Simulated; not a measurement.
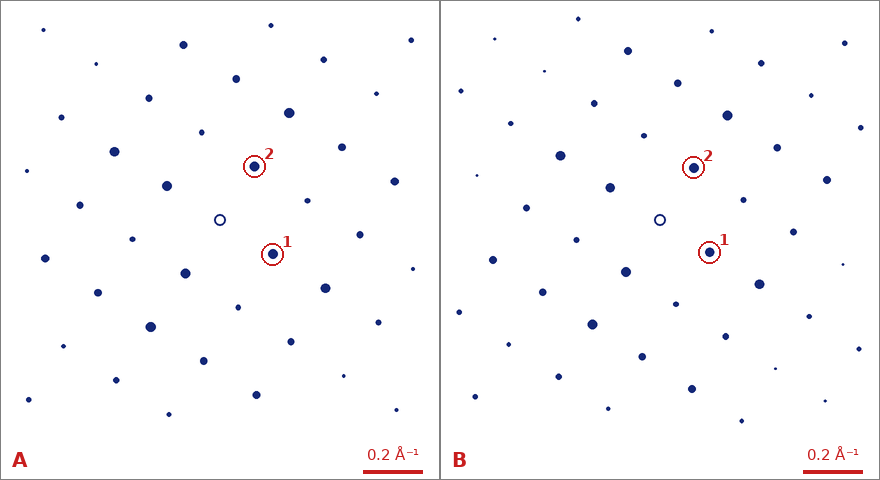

Kinematic electron diffraction patterns (120 kV, B = 0.5 Å², same scale) along [110] of the run's own cell, for the start and the end of one relaxation of WS3 with DFT PBEsol, scalar-relativistic, plane waves, PAW. k mesh 6×6×8. The start is a generated model structure, and the relaxation ends in the nearest stationary point of its symmetry, not necessarily the ground state. Spot 1 is 0 0 -1 and spot 2 is -1 1 0 in both.

Start structure:

```yaml
crystal:
  lattice:
    - [6.68191, 0.00000, 0.00000]
    - [0.00000, 6.68191, 0.00000]
    - [0.00000, 0.00000, 4.95785]
  atoms:
    - { symbol: W, position: [0.50000, 0.00000, 0.93360] }
    - { symbol: W, position: [0.00000, 0.50000, 0.06640] }
    - { symbol: S, position: [0.25000, 0.75000, 0.00000] }
    - { symbol: S, position: [0.75000, 0.75000, 0.00000] }
    - { symbol: S, position: [0.75000, 0.25000, 0.00000] }
    - { symbol: S, position: [0.25000, 0.25000, 0.00000] }
    - { symbol: S, position: [0.50000, 0.00000, 0.49400] }
    - { symbol: S, position: [0.00000, 0.50000, 0.50600] }
```

**Which pattern belongs to the start structure, and which to the relaxed one?**

B is the start: its cell gives d(1) = 4.958 Å, d(2) = 4.725 Å and an angle of 90.0°. A is the relaxed structure, with d(1) = 4.675 Å (-5.7 %), d(2) = 4.616 Å (-2.3 %) and 90.0°.

**Summarise the relaxation behind the change.**

The volume changed by -10.0 % to 24.91 Å³ an atom; with the mean shift removed, the atoms moved by up to 0.09 Å relative to the cell; the space group stayed P4/nmm (No. 129); the free energy fell by 54 meV an atom. Relaxed cell: a = 6.528 Å, b = 6.528 Å, c = 4.675 Å, α = 90.00°, β = 90.00°, γ = 90.00°.

The PBEsol cell relaxation behind this (8 atoms in its input) took 2.4 min (wall time) on 4 threads of Intel Xeon Platinum 8259CL (Skylake/Cascade Lake), with a peak memory of 0.86 GiB. The command was `dft run input.yaml --threads 4 --pin off --max-ram 12288MiB --backend cpu --events-out ev --progress --plain --runs-dir out`. The host was shared, so the time is rough. The program was a development build.
